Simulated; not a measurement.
**Nudged elastic band of WH$_{5}$F**

System: WH$_{5}$F.
Method: RKS BLYP/def2-SVP.

It belongs to a series of runs on one base structure; here: band between the two ends. Figures and captions count atoms from 1; the log counts them from 0 in places.

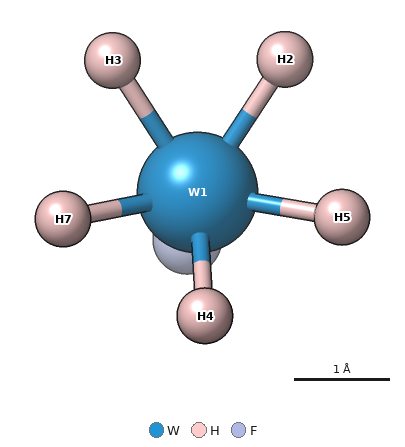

Fig. 1: The starting structure (ball-and-stick view, seen at a tilt; atoms are numbered from 1 in the order of the input). Sticks mark near contacts. Bond lengths as drawn: F–W 1.85 Å and H–W 1.70 Å.

**Input file**
```yaml
crystal:
  periodic: [false, false, false]
  atoms:
    - { symbol: W, position_ang: [0.078016, -0.249727, 0.078016] }
    - { symbol: H, position_ang: [0.428029, 0.057408, 1.714042] }
    - { symbol: H, position_ang: [1.714043, 0.057408, 0.428029] }
    - { symbol: H, position_ang: [-0.818179, 0.884751, -0.818179] }
    - { symbol: H, position_ang: [-1.137019, 0.56777, 0.94326] }
    - { symbol: F, position_ang: [-0.308451, -2.01538, -0.308452] }
    - { symbol: H, position_ang: [0.94326, 0.56777, -1.137018] }
basis:
  gaussian: { orbitals: def2-SVP }
hamiltonian:
  xc: blyp
neb:
  order_check: false
  images: 7
  f_tol: 0.05
  max_iterations: 60
  final_atoms:
    - { symbol: W, position_ang: [0.07788727, -0.24994363, 0.07797717] }
    - { symbol: H, position_ang: [0.42859183, 0.0575883, 1.71367234] }
    - { symbol: H, position_ang: [1.71380341, 0.0572971, 0.4279943] }
    - { symbol: H, position_ang: [-1.13636652, 0.56862928, 0.9432082] }
    - { symbol: H, position_ang: [-0.81867893, 0.88391177, -0.81851825] }
    - { symbol: F, position_ang: [-0.30852063, -2.01544843, -0.30780435] }
    - { symbol: H, position_ang: [0.94298258, 0.56796561, -1.13683142] }
  initial_path:
    images:
      - { positions_ang: [[0.078016, -0.249727, 0.078016], [0.428029, 0.057408, 1.714042], [1.714043, 0.057408, 0.428029], [-0.818179, 0.884751, -0.818179], [-1.137019, 0.56777, 0.94326], [-0.308451, -2.01538, -0.308452], [0.94326, 0.56777, -1.137018]] }
      - { positions_ang: [[0.05850756, -0.18735658, 0.05850753], [0.55921704, 0.04361962, 1.70225172], [1.70225253, 0.04361965, 0.55921695], [-0.61404906, 1.09350153, -0.61404901], [-1.28276849, 0.4253558, 0.70744075], [-0.23090131, -1.97409591, -0.23090217], [0.70744073, 0.42535588, -1.28276777]] }
      - { positions_ang: [[0.03899912, -0.12498616, 0.03899906], [0.69040508, 0.02983124, 1.69046143], [1.69046206, 0.02983131, 0.69040491], [-0.40991911, 1.30225206, -0.40991902], [-1.42851799, 0.28294161, 0.47162151], [-0.15335161, -1.93281182, -0.15335234], [0.47162146, 0.28294176, -1.42851755]] }
      - { positions_ang: [[0.01949068, -0.06261574, 0.01949059], [0.82159312, 0.01604286, 1.67867115], [1.67867158, 0.01604296, 0.82159286], [-0.20578917, 1.51100259, -0.20578904], [-1.57426748, 0.14052741, 0.23580226], [-0.07580192, -1.89152772, -0.0758025], [0.23580218, 0.14052764, -1.57426732]] }
      - { positions_ang: [[-1.776e-05, -0.00024532, -1.788e-05], [0.95278116, 0.00225448, 1.66688086], [1.66688111, 0.00225461, 0.95278082], [-0.00165923, 1.71975312, -0.00165905], [-1.72001697, -0.00188679, -1.698e-05], [0.00174778, -1.85024363, 0.00174733], [-1.709e-05, -0.00188648, -1.7200171]] }
      - { positions_ang: [[0.0194585, -0.06266989, 0.01948088], [0.82173383, 0.01608794, 1.67857873], [1.67861169, 0.01601523, 0.82158419], [-0.28533605, 1.43197216, 0.23455776], [-1.49468246, 0.21956285, -0.2046423], [-0.07581933, -1.89154483, -0.07564059], [0.23573283, 0.14057654, -1.57422068]] }
      - { positions_ang: [[0.03893476, -0.12509447, 0.03897965], [0.69068649, 0.02992139, 1.6902766], [1.69034226, 0.02977585, 0.69038756], [-0.56901288, 1.1441912, 0.47077458], [-1.26934795, 0.44101249, -0.40926762], [-0.15338643, -1.93284603, -0.15302851], [0.47148275, 0.28303956, -1.42842426]] }
      - { positions_ang: [[0.05841101, -0.18751905, 0.05847841], [0.55963916, 0.04375484, 1.70197447], [1.70207284, 0.04353648, 0.55919093], [-0.8526897, 0.85641024, 0.70699139], [-1.04401344, 0.66246213, -0.61389293], [-0.23095353, -1.97414723, -0.23041643], [0.70723266, 0.42550258, -1.28262784]] }
      - { positions_ang: [[0.07788727, -0.24994363, 0.07797717], [0.42859183, 0.0575883, 1.71367234], [1.71380341, 0.0572971, 0.4279943], [-1.13636652, 0.56862928, 0.9432082], [-0.81867893, 0.88391177, -0.81851825], [-0.30852063, -2.01544843, -0.30780435], [0.94298258, 0.56796561, -1.13683142]] }
```

Hardware: 1 thread of Intel Xeon (Sapphire Rapids), 16 GiB of memory available, shared host.

Command:
```bash
dft run input.yaml --threads 1 --pin off --max-ram 2048MiB --backend cpu --events-out ev --progress --plain --runs-dir out
```

**Output**
```
Engine: dft, x86_64-unknown-linux-gnu
Functional definition: BLYP
  parameter beta = 0.0042
  parameter a = 0.04918
  parameter b = 0.132
  parameter c = 0.2533
  parameter d = 0.349
  exchange = b88_x(beta = beta)
  correlation = lyp_c(a = a, b = b, c = c, d = d)
745 factors; their error is unknown
mean field evaluation 1: about -4618.4392 eV, gradient 3.0e1 eV
mean field evaluation 2: about -4613.9023 eV, gradient 6.4e1 eV
mean field evaluation 4: about -4620.3898 eV, gradient 3.5e0 eV
mean field evaluation 8: about -4620.3853 eV, gradient 1.8e-1 eV
mean field evaluation 16: about -4620.3853 eV, gradient 3.4e-5 eV
mean field -4620.38531856 eV, -169.7960286475 hartree, gradient 3.4e-5 eV, S^2 0.000000; 0 other end points of the search recorded, 0 dependent functions left out
the calculation of the forces begins
reference -4620.38568829 eV, -169.7960422347 hartree; 14, 14 occupied and 57, 57 virtual orbitals, 745 factors
745 factors; their error is unknown
mean field evaluation 32: about -4620.3853 eV, gradient 3.4e-5 eV
mean field -4620.38532331 eV, -169.7960288219 hartree, gradient 3.4e-5 eV, S^2 0.000000; 0 other end points of the search recorded, 0 dependent functions left out
[... from here on the field's lines of each further geometry are left out, up to the last ...]
NEB iter   1: max|band force component| = 8.599e0 eV/Å  barrier→ = 4.7137 eV  barrier← = 4.7137 eV  Δτ_max = 0.1969 Å  (853 SCF iters)
NEB iter   2: max|band force component| = 3.019e0 eV/Å  barrier→ = 3.5483 eV  barrier← = 3.5483 eV  Δτ_max = 0.2000 Å  (279 SCF iters)
NEB iter   3: max|band force component| = 2.051e0 eV/Å  barrier→ = 3.0748 eV  barrier← = 3.0748 eV  Δτ_max = 0.2000 Å  (264 SCF iters)
NEB iter   4: max|band force component| = 1.293e0 eV/Å  barrier→ = 2.5756 eV  barrier← = 2.5756 eV  Δτ_max = 0.2000 Å  (266 SCF iters)
NEB iter   5: max|band force component| = 2.034e0 eV/Å  barrier→ = 2.3371 eV  barrier← = 2.3371 eV  Δτ_max = 0.1012 Å  (255 SCF iters)
NEB iter   6: max|band force component| = 1.412e0 eV/Å  barrier→ = 2.1545 eV  barrier← = 2.1545 eV  Δτ_max = 0.1011 Å  (249 SCF iters)
NEB iter   7: max|band force component| = 9.001e-1 eV/Å  barrier→ = 1.9918 eV  barrier← = 1.9918 eV  Δτ_max = 0.1023 Å  (253 SCF iters)
NEB iter   8: max|band force component| = 9.375e-1 eV/Å  barrier→ = 1.8168 eV  barrier← = 1.8168 eV  Δτ_max = 0.1001 Å  (245 SCF iters)
NEB iter   9: max|band force component| = 8.123e-1 eV/Å  barrier→ = 1.6751 eV  barrier← = 1.6751 eV  Δτ_max = 0.0997 Å  (232 SCF iters)
NEB iter  10: max|band force component| = 7.322e-1 eV/Å  barrier→ = 1.4917 eV  barrier← = 1.4917 eV  Δτ_max = 0.1014 Å  (233 SCF iters)
NEB iter  11: max|band force component| = 5.052e-1 eV/Å  barrier→ = 1.3800 eV  barrier← = 1.3800 eV  Δτ_max = 0.2000 Å  (234 SCF iters)
NEB iter  12: max|band force component| = 1.789e0 eV/Å  barrier→ = 1.3796 eV  barrier← = 1.3796 eV  Δτ_max = 0.0833 Å  (229 SCF iters)
NEB iter  13: max|band force component| = 3.142e-1 eV/Å  barrier→ = 1.3050 eV  barrier← = 1.3050 eV  CI = image 4  Δτ_max = 0.1001 Å  (231 SCF iters)
NEB iter  14: max|band force component| = 1.478e-1 eV/Å  barrier→ = 1.3398 eV  barrier← = 1.3398 eV  CI = image 4  Δτ_max = 0.0324 Å  (225 SCF iters)
NEB iter  15: max|band force component| = 1.191e-1 eV/Å  barrier→ = 1.3290 eV  barrier← = 1.3290 eV  CI = image 4  Δτ_max = 0.1165 Å  (227 SCF iters)
NEB iter  16: max|band force component| = 2.062e-1 eV/Å  barrier→ = 1.3012 eV  barrier← = 1.3012 eV  CI = image 4  Δτ_max = 0.0582 Å  (226 SCF iters)
NEB iter  17: max|band force component| = 1.177e-1 eV/Å  barrier→ = 1.2915 eV  barrier← = 1.2915 eV  CI = image 4  Δτ_max = 0.0418 Å  (227 SCF iters)
NEB iter  18: max|band force component| = 9.879e-2 eV/Å  barrier→ = 1.2845 eV  barrier← = 1.2845 eV  CI = image 4  Δτ_max = 0.0352 Å  (227 SCF iters)
NEB iter  19: max|band force component| = 9.379e-2 eV/Å  barrier→ = 1.2784 eV  barrier← = 1.2784 eV  CI = image 4  Δτ_max = 0.0443 Å  (228 SCF iters)
NEB iter  20: max|band force component| = 6.202e-2 eV/Å  barrier→ = 1.2707 eV  barrier← = 1.2707 eV  CI = image 4  Δτ_max = 0.0476 Å  (229 SCF iters)
NEB iter  21: max|band force component| = 4.900e-2 eV/Å  barrier→ = 1.2647 eV  barrier← = 1.2647 eV  CI = image 4  Δτ_max = 0.0328 Å  (220 SCF iters)
NEB iter  22: max|band force component| = 5.632e-2 eV/Å  barrier→ = 1.2624 eV  barrier← = 1.2624 eV  CI = image 4  Δτ_max = 0.0285 Å  (31 SCF iters)
NEB iter  23: max|band force component| = 5.293e-2 eV/Å  barrier→ = 1.2613 eV  barrier← = 1.2613 eV  CI = image 4  Δτ_max = 0.0142 Å  (213 SCF iters)
NEB iter  24: max|band force component| = 3.340e-2 eV/Å  barrier→ = 1.2606 eV  barrier← = 1.2606 eV  CI = image 4  Δτ_max = 0.0227 Å  (379 SCF iters)
the calculation of the forces begins
reference -4619.12558823 eV, -169.7497344115 hartree; 14, 14 occupied and 57, 57 virtual orbitals, 745 factors
745 factors; their error is unknown
mean field -4619.12522005 eV, -169.7497208814 hartree, gradient 3.1e-5 eV, S^2 0.000000; 1 other end points of the search recorded, 0 dependent functions left out
the calculation of the forces begins
reference -4619.12558823 eV, -169.7497344115 hartree; 14, 14 occupied and 57, 57 virtual orbitals, 745 factors
NEB iter  25: max|band force component| = 3.760e-2 eV/Å  barrier→ = 1.2601 eV  barrier← = 1.2601 eV  CI = image 4  Δτ_max = 0.0000 Å  (61 SCF iters)
```

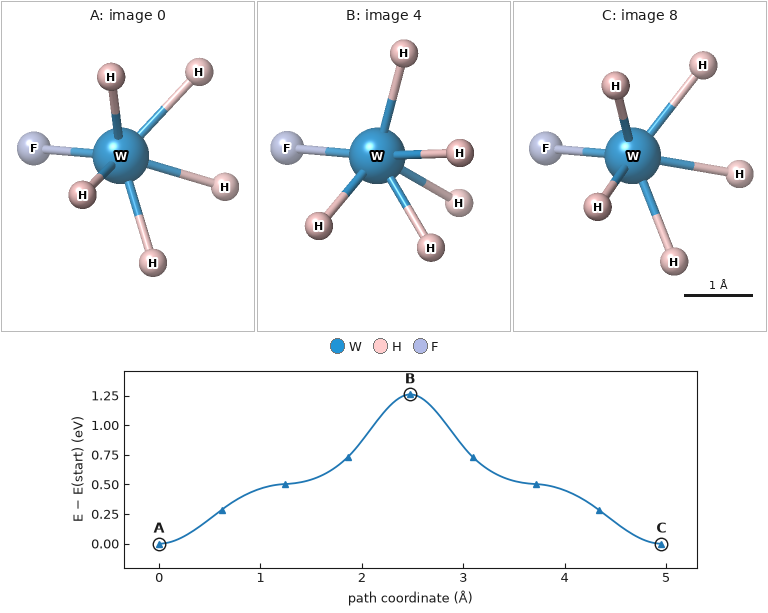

Fig. 2: Images of the last band (counted from 0; ball-and-stick, seen at a tilt) above the energy along the path; the line is a cubic interpolation that uses the forces. The highest image is number 4, 1.260 eV above the start and 1.260 eV above the end (the climbing image); start and end have the same energy. The path is 4.96 Å long. The band converged in 25 iterations.

```
Total energy: -4619.12558823 eV, -169.7497344115 hartree
Atom 0 at    -0.066594    -0.294792     0.119474 Å, force    -0.001914     0.018428    -0.006074 eV/Å
Atom 1 at     0.801203    -0.173095     1.573018 Å, force     0.003967    -0.000227     0.000354 eV/Å
Atom 2 at     1.270534     0.724248     0.151700 Å, force     0.002293     0.002955     0.008813 eV/Å
Atom 3 at    -0.165904     1.477995     0.180648 Å, force     0.002030    -0.002657    -0.002759 eV/Å
Atom 4 at    -1.616869     0.417653     0.143851 Å, force    -0.001093    -0.005529     0.000995 eV/Å
Atom 5 at    -0.124727    -2.208861     0.052808 Å, force    -0.002916    -0.010113     0.000135 eV/Å
Atom 6 at     0.802055    -0.073147    -1.321799 Å, force    -0.002367    -0.002857    -0.001463 eV/Å
Dipole moment:    -0.111408    -0.126337    -0.004640 e Å
this run last wrote the band of iteration 25 to [file]; this run last wrote the band within `neb.f_tol` of iteration 24 to [file]
```

**The last band as extended XYZ (Å, eV, eV/Å)**
```
7
Properties=species:S:1:pos:R:3:forces:R:3 image=0 energy=-4620.38532
W     0.0780   -0.2497    0.0780   -0.0039  -0.0134  -0.0039
H     0.4280    0.0574    1.7140    0.0017   0.0002  -0.0014
H     1.7140    0.0574    0.4280   -0.0014   0.0002   0.0017
H    -0.8182    0.8848   -0.8182    0.0003  -0.0009   0.0003
H    -1.1370    0.5678    0.9433    0.0013   0.0017  -0.0005
F    -0.3085   -2.0154   -0.3085    0.0025   0.0104   0.0025
H     0.9433    0.5678   -1.1370   -0.0005   0.0017   0.0013
7
Properties=species:S:1:pos:R:3:forces:R:3 image=1 energy=-4620.09767
W     0.0383   -0.2629    0.1488    0.0613  -0.0003  -0.1189
H     0.5714   -0.0998    1.7701   -0.2217   0.1360  -0.0128
H     1.6088    0.3540    0.3796    0.1658  -0.2599   0.0743
H    -0.5834    1.0735   -0.7045   -0.2608  -0.1250  -0.1427
H    -1.3265    0.5203    0.8297    0.1835   0.0050   0.1900
F    -0.2956   -2.0226   -0.3366   -0.0241  -0.0136   0.0322
H     0.8868    0.3075   -1.1873    0.0960   0.2578  -0.0221
7
Properties=species:S:1:pos:R:3:forces:R:3 image=2 energy=-4619.88211
W    -0.0171   -0.2656    0.2563    0.0036  -0.0054   0.0005
H     0.7513   -0.2341    1.7914   -0.0075   0.0020   0.0066
H     1.4408    0.6137    0.3398    0.0099  -0.0044   0.0060
H    -0.3430    1.1910   -0.5680   -0.0130  -0.0112  -0.0266
H    -1.5151    0.4885    0.6265    0.0061   0.0013   0.0186
F    -0.2365   -2.0112   -0.3927   -0.0045   0.0073  -0.0068
H     0.8191    0.0875   -1.1535    0.0054   0.0103   0.0018
7
Properties=species:S:1:pos:R:3:forces:R:3 image=3 energy=-4619.65529
W    -0.0590   -0.2774    0.2725    0.0205   0.0528   0.2448
H     0.8416   -0.2392    1.7106    0.0668  -0.0371   0.2204
H     1.3127    0.7028    0.2477    0.0536   0.0233   0.1058
H    -0.1817    1.3733   -0.2082   -0.0540  -0.1685  -0.6508
H    -1.6114    0.4481    0.3366   -0.0056  -0.0135   0.2643
F    -0.1542   -2.0904   -0.2631   -0.0334   0.1597  -0.3808
H     0.7516   -0.0471   -1.1965   -0.0478  -0.0167   0.1962
7
Properties=species:S:1:pos:R:3:forces:R:3 image=4 energy=-4619.12522
W    -0.0666   -0.2948    0.1195   -0.0019   0.0184  -0.0061
H     0.8012   -0.1731    1.5730    0.0040  -0.0002   0.0004
H     1.2705    0.7242    0.1517    0.0023   0.0030   0.0088
H    -0.1659    1.4780    0.1806    0.0020  -0.0027  -0.0028
H    -1.6169    0.4177    0.1439   -0.0011  -0.0055   0.0010
F    -0.1247   -2.2089    0.0528   -0.0029  -0.0101   0.0001
H     0.8021   -0.0731   -1.3218   -0.0024  -0.0029  -0.0015
7
Properties=species:S:1:pos:R:3:forces:R:3 image=5 energy=-4619.65566
W    -0.0516   -0.2497   -0.0632    0.0425   0.0804  -0.2310
H     0.6824   -0.2573    1.4634   -0.0439   0.0092  -0.2012
H     1.3174    0.7026    0.1873    0.0564   0.0373  -0.1063
H    -0.1989    1.3052    0.6642   -0.0935  -0.2589   0.6158
H    -1.5983    0.4902   -0.0959    0.0101   0.0285  -0.2583
F    -0.1732   -2.1238    0.1736   -0.0563   0.1002   0.4039
H     0.9219    0.0028   -1.4297    0.0847   0.0032  -0.2227
7
Properties=species:S:1:pos:R:3:forces:R:3 image=6 energy=-4619.88215
W     0.0113   -0.2266   -0.0749    0.0022  -0.0010  -0.0008
H     0.5973   -0.2256    1.4962    0.0060   0.0102   0.0005
H     1.4451    0.6207    0.2890    0.0103  -0.0031  -0.0060
H    -0.4771    1.0039    1.0001   -0.0169  -0.0200   0.0218
H    -1.4211    0.6198   -0.5012    0.0101   0.0060  -0.0180
F    -0.2749   -2.0710    0.1039   -0.0057   0.0045   0.0091
H     1.0191    0.1487   -1.4134   -0.0060   0.0033  -0.0066
7
Properties=species:S:1:pos:R:3:forces:R:3 image=7 energy=-4620.09851
W     0.0569   -0.2440    0.0177    0.0257  -0.0367   0.1258
H     0.4961   -0.1025    1.6356    0.0765   0.2377   0.1180
H     1.6064    0.3531    0.3952    0.1905  -0.2344  -0.0975
H    -0.8230    0.8219    1.0130   -0.2843  -0.1511   0.0274
H    -1.1078    0.7493   -0.7548    0.2277   0.0512  -0.1251
F    -0.3232   -2.0553   -0.1166   -0.0141  -0.0019  -0.0394
H     0.9942    0.3475   -1.2903   -0.2219   0.1352  -0.0091
7
Properties=species:S:1:pos:R:3:forces:R:3 image=8 energy=-4620.38532
W     0.0779   -0.2499    0.0780   -0.0001  -0.0006  -0.0006
H     0.4286    0.0576    1.7137    0.0004   0.0001   0.0005
H     1.7138    0.0573    0.4280    0.0002  -0.0001   0.0004
H    -1.1364    0.5686    0.9432   -0.0004   0.0000   0.0002
H    -0.8187    0.8839   -0.8185    0.0001   0.0001  -0.0002
F    -0.3085   -2.0154   -0.3078    0.0000   0.0004   0.0001
H     0.9430    0.5680   -1.1368   -0.0001   0.0001  -0.0004
```

**Results in brief**

| quantity | value |
| --- | --- |
| outcome | converged |
| highest image above the start | 1.260 eV |
| highest image above the end | 1.260 eV |
| wall time | 4.4 min |
| peak memory | 0.15 GiB |

**Notes**

Whether the highest image is a saddle point, and of what order, was not checked.
